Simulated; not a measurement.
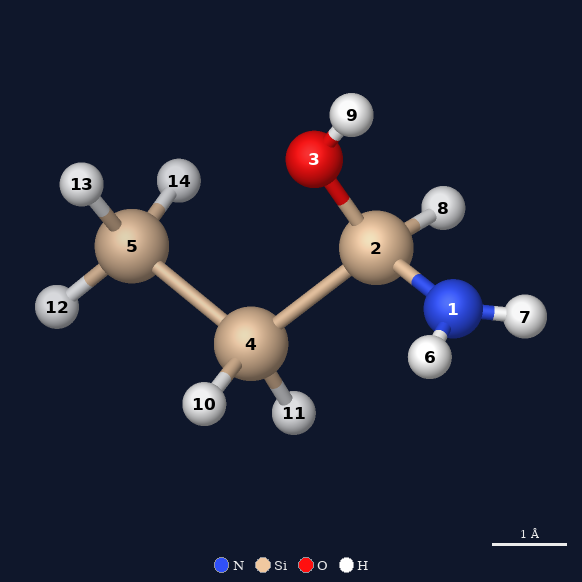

The atoms are numbered. Computed geometry: PBE0-D4/def2-TZVP optimisation. No frequency run is at hand to confirm it as a minimum.

### How are the neighbours of atom 5 arranged?

Si5 has 4 neighbours (Si4 at 2.34, H12 at 1.49, H13 at 1.49, H14 at 1.49 Å); the arrangement is tetrahedral.

### What is the geometry at Si4?

Si4 has 4 neighbours (Si2 at 2.34, Si5 at 2.34, H10 at 1.49, H11 at 1.49 Å); the arrangement is tetrahedral.

### What is the geometry at Si2?

Si2 has 4 neighbours (N1 at 1.71, O3 at 1.65, Si4 at 2.34, H8 at 1.49 Å); the arrangement is tetrahedral.

### How are the neighbours of atom 3 arranged?

O3 has 2 neighbours (Si2 at 1.65, H9 at 0.96 Å); the arrangement is bent.

### What is the dihedral angle N1–Si2–Si4–Si5?

167° in size, that is anti.

Cost: the PBE0-D4/def2-TZVP relaxation behind this (14 atoms in its input) took 66 s of wall time on one NVIDIA H100 GPU, with 2 threads of AMD EPYC 7R13. The host and GPU were shared with other jobs. The program was a development build.
